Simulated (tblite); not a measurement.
**Geometry relaxation, with input and output: C6H8ClO**

The run: geometry relaxation of C6H8ClO, multiplicity 2, SMILES COC1=C[C](Cl)CC1. Method and program: GFN2-xTB geometry optimisation, gas phase (tblite 0.8.0).

It belongs to a series of runs on one base structure; here: H added to sp2 C.

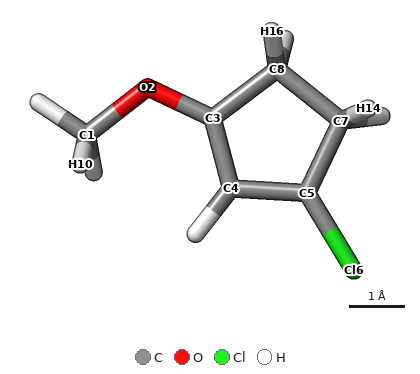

Fig. 1: The starting structure (stick view, seen on its broad side; atoms are numbered from 1 in the order of the input). Bond lengths as drawn: C–C 1.35 to 1.54 Å, C–Cl 1.69 Å, C–H 1.07 to 1.10 Å and C–O 1.35 to 1.43 Å.

Input
```
{"job": {"kind": "relax", "xc": "GFN2-xTB", "basis": "xTB"}, "charge": 0, "multiplicity": 2}
C      2.656400     0.154700     0.137500
O      1.580400    -0.785200     0.129200
C      0.333400    -0.282600     0.045100
C     -0.092300     0.998500    -0.064800
C     -1.516100     1.007000    -0.125200
Cl    -2.477700     2.390200    -0.268600
C     -2.068400    -0.367400    -0.083000
C     -0.813100    -1.249500     0.044000
H      3.595000    -0.395500     0.222300
H      2.567800     0.830200     1.002800
H      2.664000     0.721900    -0.800500
H      0.514600     1.876500    -0.075600
H     -2.638400    -0.610000    -0.976400
H     -2.722700    -0.506000     0.783200
H     -0.748700    -1.936400    -0.805000
H     -0.841800    -1.837800     0.977900
```

The first line tells a small driver script what to run in tblite; the rest is the geometry in Å.

Command:
```bash
OMP_NUM_THREADS=1 python <driver script> task.json out
```

Log
```
step      E/eV     max force
  0    -693.52639    1.658
  1    -693.57819    0.344
  2    -693.58376    0.198
  3    -693.58914    0.172
  4    -693.59328    0.186
  5    -693.59532    0.132
  6    -693.59625    0.087
  7    -693.59678    0.058
  8    -693.59712    0.045
  9    -693.59728    0.034
 10    -693.59735    0.017
 11    -693.59738    0.015
 12    -693.59740    0.014
 13    -693.59742    0.010
```

Trajectory as extended XYZ (Å, eV, eV/Å), 14 frames, from step=0 to step=13
```
16
Properties=species:S:1:pos:R:3:forces:R:3 step=0 energy=-693.52639
C     2.6564    0.1547    0.1375   -0.3510  -0.0930   0.0740
O     1.5804   -0.7852    0.1292    0.7520   0.1010   0.0810
C     0.3334   -0.2826    0.0451    0.1920  -0.5190   0.0020
C    -0.0923    0.9985   -0.0648   -1.5940   0.4570  -0.0100
C    -1.5161    1.0070   -0.1252    1.5510   0.2720  -0.0240
Cl   -2.4777    2.3902   -0.2686   -0.1600   0.2080  -0.0210
C    -2.0684   -0.3674   -0.0830    0.0700  -0.2310   0.3270
C    -0.8131   -1.2495    0.0440   -0.2520  -0.3180   0.1400
H     3.5950   -0.3955    0.2223   -0.2290  -0.1500  -0.0100
H     2.5678    0.8302    1.0028   -0.0210  -0.0650  -0.2660
H     2.6640    0.7219   -0.8005   -0.0170   0.0590   0.1530
H     0.5146    1.8765   -0.0756    0.0500   0.2120  -0.0350
H    -2.6384   -0.6100   -0.9764   -0.1600   0.0010  -0.1250
H    -2.7227   -0.5060    0.7832   -0.1210   0.0320  -0.0710
H    -0.7487   -1.9364   -0.8050    0.1470  -0.0710   0.1820
H    -0.8418   -1.8378    0.9779    0.1440   0.1040  -0.3970
16
Properties=species:S:1:pos:R:3:forces:R:3 step=1 energy=-693.57819
C     2.6514    0.1534    0.1386   -0.0350  -0.0090  -0.0120
O     1.5912   -0.7838    0.1304    0.2930  -0.0170   0.0600
C     0.3361   -0.2900    0.0451   -0.0700  -0.0200  -0.0240
C    -0.1151    1.0050   -0.0650    0.3200   0.0900   0.0890
C    -1.4940    1.0109   -0.1255   -0.1800   0.1170  -0.0720
Cl   -2.4800    2.3932   -0.2689   -0.0260   0.0430  -0.0010
C    -2.0674   -0.3707   -0.0783    0.1300   0.0450   0.0470
C    -0.8167   -1.2540    0.0460   -0.0350  -0.1490  -0.0130
H     3.5917   -0.3976    0.2221   -0.2300  -0.1060  -0.0080
H     2.5675    0.8293    0.9989   -0.0330   0.0140  -0.1500
H     2.6638    0.7228   -0.7983   -0.0200   0.0680   0.1240
H     0.5153    1.8795   -0.0761   -0.1720  -0.0280  -0.0350
H    -2.6406   -0.6100   -0.9782   -0.0350   0.0790   0.0370
H    -2.7245   -0.5055    0.7822   -0.1250   0.0700  -0.0060
H    -0.7466   -1.9374   -0.8024    0.1090  -0.1340   0.1170
H    -0.8398   -1.8363    0.9722    0.1100  -0.0640  -0.1550
16
Properties=species:S:1:pos:R:3:forces:R:3 step=2 energy=-693.58376
C     2.6505    0.1532    0.1385    0.0080   0.0210  -0.0180
O     1.5961   -0.7839    0.1313    0.0160  -0.0280   0.0400
C     0.3354   -0.2908    0.0448    0.0720  -0.0140  -0.0120
C    -0.1123    1.0068   -0.0637    0.0770  -0.1000   0.0740
C    -1.4948    1.0128   -0.1265   -0.0090   0.0620  -0.0470
Cl   -2.4806    2.3940   -0.2689   -0.0320   0.0480  -0.0020
C    -2.0655   -0.3703   -0.0773    0.0320   0.0410   0.0120
C    -0.8174   -1.2564    0.0460    0.0240  -0.0190  -0.0400
H     3.5882   -0.3993    0.2220   -0.1660  -0.1080  -0.0050
H     2.5671    0.8294    0.9966   -0.0320   0.0440  -0.0960
H     2.6635    0.7238   -0.7964   -0.0180   0.0790   0.0810
H     0.5129    1.8794   -0.0766   -0.0730   0.0760  -0.0310
H    -2.6413   -0.6089   -0.9778   -0.0050   0.0830   0.0670
H    -2.7263   -0.5045    0.7820   -0.0890   0.0720  -0.0230
H    -0.7449   -1.9394   -0.8005    0.0970  -0.1510   0.0710
H    -0.8381   -1.8371    0.9696    0.0970  -0.1050  -0.0720
16
Properties=species:S:1:pos:R:3:forces:R:3 step=3 energy=-693.58914
C     2.6499    0.1535    0.1380    0.0000   0.0190  -0.0120
O     1.6003   -0.7846    0.1330   -0.1690  -0.0300   0.0160
C     0.3368   -0.2921    0.0443    0.0960  -0.0490   0.0000
C    -0.1098    1.0058   -0.0611   -0.0430  -0.0790   0.0380
C    -1.4943    1.0159   -0.1284    0.0770  -0.0360  -0.0120
Cl   -2.4818    2.3960   -0.2690   -0.0120   0.0340   0.0000
C    -2.0634   -0.3692   -0.0761   -0.0450   0.0400  -0.0070
C    -0.8175   -1.2587    0.0450    0.0830   0.0790  -0.0390
H     3.5816   -0.4032    0.2218   -0.0550  -0.1120   0.0000
H     2.5659    0.8305    0.9924   -0.0270   0.0770  -0.0160
H     2.6628    0.7265   -0.7930   -0.0150   0.0870   0.0050
H     0.5096    1.8813   -0.0778   -0.0250   0.0810  -0.0200
H    -2.6420   -0.6060   -0.9760    0.0140   0.0760   0.0650
H    -2.7299   -0.5020    0.7813   -0.0300   0.0730  -0.0400
H    -0.7413   -1.9445   -0.7974    0.0730  -0.1410   0.0180
H    -0.8345   -1.8401    0.9658    0.0760  -0.1180   0.0020
16
Properties=species:S:1:pos:R:3:forces:R:3 step=4 energy=-693.59328
C     2.6489    0.1540    0.1375   -0.0220  -0.0020   0.0000
O     1.6017   -0.7858    0.1349   -0.1840  -0.0250  -0.0030
C     0.3393   -0.2947    0.0438    0.0120   0.0330   0.0000
C    -0.1076    1.0046   -0.0579   -0.1010  -0.0740   0.0000
C    -1.4928    1.0179   -0.1304    0.1070  -0.0780   0.0200
Cl   -2.4832    2.3984   -0.2691    0.0270  -0.0030   0.0040
C    -2.0621   -0.3674   -0.0749   -0.0460   0.0140  -0.0140
C    -0.8160   -1.2597    0.0436    0.0720   0.0610  -0.0130
H     3.5744   -0.4092    0.2216    0.0290  -0.0930   0.0020
H     2.5643    0.8331    0.9882   -0.0200   0.0830   0.0460
H     2.6619    0.7308   -0.7898   -0.0140   0.0680  -0.0520
H     0.5056    1.8842   -0.0792    0.0130   0.0670  -0.0070
H    -2.6424   -0.6019   -0.9732    0.0130   0.0560   0.0270
H    -2.7338   -0.4982    0.7798    0.0200   0.0660  -0.0340
H    -0.7364   -1.9520   -0.7941    0.0420  -0.0870  -0.0080
H    -0.8295   -1.8452    0.9621    0.0530  -0.0880   0.0310
16
Properties=species:S:1:pos:R:3:forces:R:3 step=5 energy=-693.59532
C     2.6478    0.1540    0.1372   -0.0210  -0.0110   0.0070
O     1.6006   -0.7869    0.1361   -0.1310   0.0130  -0.0130
C     0.3401   -0.2951    0.0434   -0.0150   0.0000   0.0050
C    -0.1070    1.0031   -0.0560   -0.0550   0.0470  -0.0250
C    -1.4909    1.0180   -0.1312    0.0350  -0.0580   0.0290
Cl   -2.4833    2.3996   -0.2690    0.0580  -0.0350   0.0070
C    -2.0616   -0.3661   -0.0744   -0.0110  -0.0200  -0.0130
C    -0.8143   -1.2599    0.0427    0.0230   0.0070   0.0060
H     3.5705   -0.4142    0.2215    0.0350  -0.0520   0.0000
H     2.5630    0.8360    0.9863   -0.0130   0.0510   0.0500
H     2.6611    0.7344   -0.7887   -0.0150   0.0270  -0.0490
H     0.5031    1.8866   -0.0802    0.0060   0.0140   0.0030
H    -2.6426   -0.5986   -0.9713    0.0030   0.0370  -0.0120
H    -2.7358   -0.4948    0.7784    0.0380   0.0540  -0.0140
H    -0.7328   -1.9578   -0.7920    0.0230  -0.0310  -0.0060
H    -0.8256   -1.8494    0.9601    0.0390  -0.0450   0.0250
16
Properties=species:S:1:pos:R:3:forces:R:3 step=6 energy=-693.59625
C     2.6469    0.1539    0.1371   -0.0180  -0.0040   0.0080
O     1.5981   -0.7871    0.1363   -0.0190   0.0240  -0.0110
C     0.3401   -0.2953    0.0434   -0.0700   0.0520  -0.0010
C    -0.1071    1.0037   -0.0556   -0.0210   0.0180  -0.0260
C    -1.4899    1.0171   -0.1311    0.0000  -0.0220   0.0260
Cl   -2.4823    2.3994   -0.2689    0.0570  -0.0380   0.0070
C    -2.0614   -0.3659   -0.0744    0.0170  -0.0350  -0.0100
C    -0.8132   -1.2602    0.0424   -0.0120  -0.0350   0.0140
H     3.5692   -0.4174    0.2214    0.0030  -0.0180  -0.0020
H     2.5622    0.8381    0.9863   -0.0070   0.0110   0.0230
H     2.6605    0.7364   -0.7890   -0.0160  -0.0100  -0.0180
H     0.5019    1.8878   -0.0806    0.0110   0.0110   0.0060
H    -2.6427   -0.5964   -0.9707   -0.0030   0.0220  -0.0320
H    -2.7361   -0.4922    0.7777    0.0340   0.0390   0.0040
H    -0.7307   -1.9609   -0.7911    0.0140   0.0020   0.0020
H    -0.8231   -1.8521    0.9595    0.0300  -0.0160   0.0100
16
Properties=species:S:1:pos:R:3:forces:R:3 step=7 energy=-693.59678
C     2.6462    0.1537    0.1373   -0.0080   0.0050   0.0060
O     1.5963   -0.7867    0.1362    0.0130   0.0370  -0.0080
C     0.3387   -0.2943    0.0433   -0.0320   0.0040   0.0010
C    -0.1077    1.0040   -0.0560    0.0160   0.0510  -0.0220
C    -1.4894    1.0162   -0.1306   -0.0360  -0.0010   0.0160
Cl   -2.4806    2.3986   -0.2687    0.0410  -0.0260   0.0060
C    -2.0610   -0.3665   -0.0746    0.0190  -0.0310  -0.0080
C    -0.8129   -1.2608    0.0425   -0.0240  -0.0400   0.0130
H     3.5687   -0.4192    0.2214   -0.0280   0.0060  -0.0040
H     2.5617    0.8393    0.9868   -0.0020  -0.0170  -0.0020
H     2.6598    0.7371   -0.7895   -0.0140  -0.0310   0.0090
H     0.5017    1.8887   -0.0806   -0.0010  -0.0050   0.0060
H    -2.6428   -0.5949   -0.9710   -0.0030   0.0120  -0.0340
H    -2.7355   -0.4903    0.7774    0.0230   0.0250   0.0140
H    -0.7295   -1.9623   -0.7908    0.0120   0.0130   0.0050
H    -0.8214   -1.8537    0.9596    0.0250  -0.0020   0.0030
16
Properties=species:S:1:pos:R:3:forces:R:3 step=8 energy=-693.59712
C     2.6456    0.1538    0.1375   -0.0060   0.0100   0.0020
O     1.5948   -0.7857    0.1360    0.0340   0.0230  -0.0020
C     0.3375   -0.2937    0.0433   -0.0180   0.0110  -0.0010
C    -0.1081    1.0052   -0.0567    0.0170   0.0040  -0.0120
C    -1.4896    1.0154   -0.1298   -0.0220   0.0070   0.0060
Cl   -2.4788    2.3975   -0.2684    0.0130  -0.0030   0.0030
C    -2.0607   -0.3675   -0.0750    0.0070  -0.0150  -0.0050
C    -0.8130   -1.2617    0.0429   -0.0140  -0.0230   0.0070
H     3.5681   -0.4203    0.2213   -0.0420   0.0150  -0.0030
H     2.5613    0.8399    0.9873    0.0010  -0.0260  -0.0130
H     2.6592    0.7370   -0.7898   -0.0100  -0.0330   0.0190
H     0.5017    1.8892   -0.0805    0.0000   0.0020   0.0030
H    -2.6428   -0.5938   -0.9719    0.0000   0.0040  -0.0250
H    -2.7345   -0.4886    0.7774    0.0120   0.0100   0.0170
H    -0.7285   -1.9629   -0.7905    0.0100   0.0120   0.0040
H    -0.8198   -1.8548    0.9599    0.0180   0.0020   0.0010
16
Properties=species:S:1:pos:R:3:forces:R:3 step=9 energy=-693.59728
C     2.6452    0.1540    0.1377   -0.0070   0.0080   0.0000
O     1.5945   -0.7848    0.1358    0.0110   0.0070   0.0010
C     0.3366   -0.2931    0.0433    0.0100  -0.0070   0.0000
C    -0.1083    1.0056   -0.0573    0.0110  -0.0020  -0.0050
C    -1.4898    1.0150   -0.1293   -0.0080   0.0030   0.0000
Cl   -2.4776    2.3970   -0.2682   -0.0030   0.0110   0.0010
C    -2.0605   -0.3683   -0.0753   -0.0050  -0.0010  -0.0030
C    -0.8132   -1.2625    0.0431    0.0000  -0.0010   0.0020
H     3.5670   -0.4206    0.2212   -0.0320   0.0120  -0.0010
H     2.5612    0.8397    0.9873    0.0010  -0.0180  -0.0060
H     2.6587    0.7364   -0.7897   -0.0070  -0.0210   0.0090
H     0.5017    1.8896   -0.0804   -0.0030   0.0000   0.0020
H    -2.6428   -0.5931   -0.9727    0.0040  -0.0010  -0.0140
H    -2.7338   -0.4875    0.7777    0.0060   0.0000   0.0130
H    -0.7278   -1.9630   -0.7904    0.0090   0.0060   0.0000
H    -0.8187   -1.8554    0.9601    0.0130   0.0020   0.0030
16
Properties=species:S:1:pos:R:3:forces:R:3 step=10 energy=-693.59735
C     2.6449    0.1542    0.1377   -0.0090   0.0020  -0.0010
O     1.5945   -0.7844    0.1358   -0.0020  -0.0070   0.0020
C     0.3365   -0.2931    0.0433    0.0100  -0.0030  -0.0010
C    -0.1082    1.0058   -0.0576    0.0000  -0.0100  -0.0030
C    -1.4900    1.0149   -0.1291    0.0040   0.0010  -0.0030
Cl   -2.4773    2.3970   -0.2681   -0.0070   0.0130   0.0010
C    -2.0605   -0.3685   -0.0754   -0.0060   0.0050  -0.0010
C    -0.8133   -1.2628    0.0432    0.0070   0.0080   0.0000
H     3.5661   -0.4205    0.2211   -0.0160   0.0050   0.0000
H     2.5611    0.8394    0.9872    0.0000  -0.0060   0.0040
H     2.6584    0.7359   -0.7895   -0.0060  -0.0080  -0.0030
H     0.5017    1.8897   -0.0803   -0.0020   0.0010   0.0010
H    -2.6427   -0.5928   -0.9733    0.0060  -0.0030  -0.0060
H    -2.7335   -0.4871    0.7780    0.0040  -0.0040   0.0070
H    -0.7274   -1.9630   -0.7903    0.0080   0.0040  -0.0020
H    -0.8180   -1.8556    0.9602    0.0100   0.0020   0.0040
16
Properties=species:S:1:pos:R:3:forces:R:3 step=11 energy=-693.59738
C     2.6446    0.1544    0.1377   -0.0090  -0.0020   0.0000
O     1.5946   -0.7844    0.1358   -0.0090  -0.0110   0.0030
C     0.3366   -0.2931    0.0433    0.0060  -0.0020  -0.0010
C    -0.1081    1.0057   -0.0577   -0.0030  -0.0050  -0.0020
C    -1.4900    1.0150   -0.1291    0.0050   0.0010  -0.0030
Cl   -2.4773    2.3973   -0.2681   -0.0040   0.0090   0.0010
C    -2.0605   -0.3686   -0.0755   -0.0020   0.0050   0.0000
C    -0.8132   -1.2628    0.0433    0.0070   0.0080  -0.0010
H     3.5653   -0.4204    0.2211   -0.0030  -0.0010   0.0010
H     2.5611    0.8391    0.9872   -0.0020   0.0010   0.0090
H     2.6581    0.7355   -0.7894   -0.0060  -0.0010  -0.0090
H     0.5016    1.8898   -0.0803   -0.0020  -0.0010   0.0010
H    -2.6426   -0.5928   -0.9736    0.0060  -0.0030  -0.0010
H    -2.7332   -0.4870    0.7783    0.0040  -0.0040   0.0030
H    -0.7270   -1.9630   -0.7903    0.0060   0.0030  -0.0020
H    -0.8175   -1.8557    0.9603    0.0070   0.0030   0.0020
16
Properties=species:S:1:pos:R:3:forces:R:3 step=12 energy=-693.59740
C     2.6442    0.1544    0.1377   -0.0060  -0.0040   0.0000
O     1.5945   -0.7846    0.1359   -0.0080  -0.0110   0.0030
C     0.3367   -0.2932    0.0432   -0.0010   0.0000  -0.0020
C    -0.1081    1.0055   -0.0579   -0.0040   0.0000  -0.0010
C    -1.4900    1.0150   -0.1292    0.0030   0.0020  -0.0040
Cl   -2.4773    2.3977   -0.2680    0.0000   0.0040   0.0020
C    -2.0606   -0.3685   -0.0755    0.0030   0.0030   0.0010
C    -0.8130   -1.2627    0.0433    0.0030   0.0050  -0.0010
H     3.5646   -0.4204    0.2211    0.0050  -0.0040   0.0010
H     2.5610    0.8389    0.9874   -0.0040   0.0040   0.0080
H     2.6578    0.7351   -0.7896   -0.0070   0.0020  -0.0100
H     0.5014    1.8898   -0.0803   -0.0010  -0.0010   0.0000
H    -2.6423   -0.5928   -0.9739    0.0060  -0.0030   0.0030
H    -2.7330   -0.4870    0.7786    0.0030  -0.0040  -0.0010
H    -0.7266   -1.9628   -0.7903    0.0050   0.0030  -0.0010
H    -0.8169   -1.8557    0.9604    0.0050   0.0050   0.0000
16
Properties=species:S:1:pos:R:3:forces:R:3 step=13 energy=-693.59742
C     2.6437    0.1544    0.1377   -0.0020  -0.0050   0.0000
O     1.5943   -0.7849    0.1360   -0.0050  -0.0060   0.0030
C     0.3368   -0.2932    0.0432   -0.0050   0.0020  -0.0010
C    -0.1081    1.0054   -0.0581   -0.0020   0.0040   0.0000
C    -1.4899    1.0151   -0.1293   -0.0010   0.0030  -0.0030
Cl   -2.4774    2.3980   -0.2679    0.0030  -0.0010   0.0020
C    -2.0606   -0.3684   -0.0756    0.0060   0.0010   0.0020
C    -0.8128   -1.2625    0.0433   -0.0010   0.0010  -0.0010
H     3.5641   -0.4204    0.2211    0.0070  -0.0040   0.0010
H     2.5608    0.8388    0.9876   -0.0060   0.0020   0.0030
H     2.6574    0.7349   -0.7899   -0.0080   0.0020  -0.0050
H     0.5013    1.8898   -0.0802    0.0000  -0.0010  -0.0010
H    -2.6420   -0.5928   -0.9741    0.0050  -0.0030   0.0060
H    -2.7327   -0.4870    0.7788    0.0020  -0.0040  -0.0040
H    -0.7262   -1.9627   -0.7903    0.0030   0.0030   0.0000
H    -0.8164   -1.8556    0.9605    0.0030   0.0050  -0.0020
```

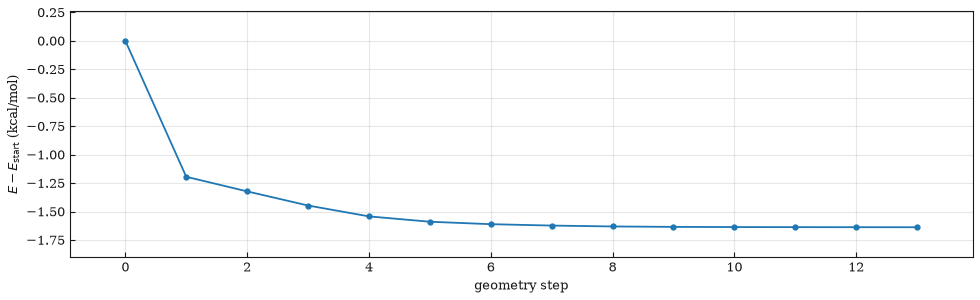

Fig. 2: Progress of the relaxation, step by step (steps are counted from 0).

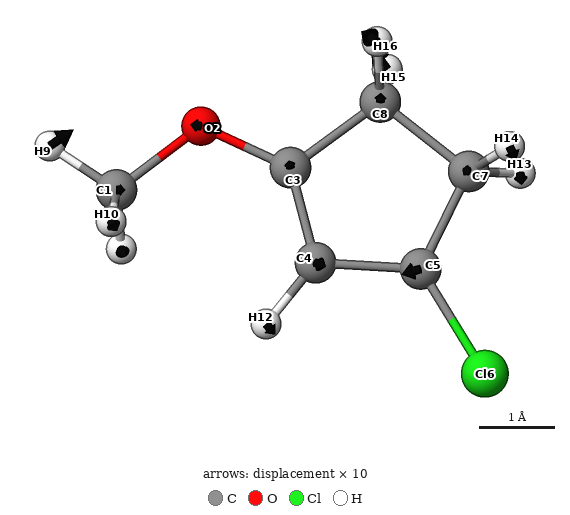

Fig. 3: The starting structure with the displacements as black arrows, magnified 10 times (ball-and-stick view, seen at a tilt). The two geometries are laid on each other by the best rigid fit. The largest move after the best rigid fit is that of H9, 0.040 Å. By element the largest moves are H 0.040 Å, C 0.028 Å, O 0.015 Å, Cl 0.008 Å. Distances before and after: C4–C5 1.425 → 1.384 Å, C3–C4 1.354 → 1.376 Å, C1–O2 1.429 → 1.408 Å, C5–C7 1.482 → 1.498 Å. Among the angles that change: O2–C1–H9 108.5° → 106.1°, C7–C8–H15 110.1° → 112.2°. Over 13 geometry steps the energy falls by 1.64 kcal/mol. The largest force component goes from 1.6 to 0.008 eV/Å. (Atoms are counted from 1 in the order of the input.)

Key numbers

| quantity | value |
| --- | --- |
| outcome | converged |
| total energy | −693.5974 eV |
| hardware | 1 CPU thread, shared host |
| peak memory | 0.18 GiB |

Timing: the GFN2-xTB geometry optimisation behind this (16 atoms in its input) needed 0.09 s on one thread of Intel Xeon 6975P-C. The machine was shared with other jobs.
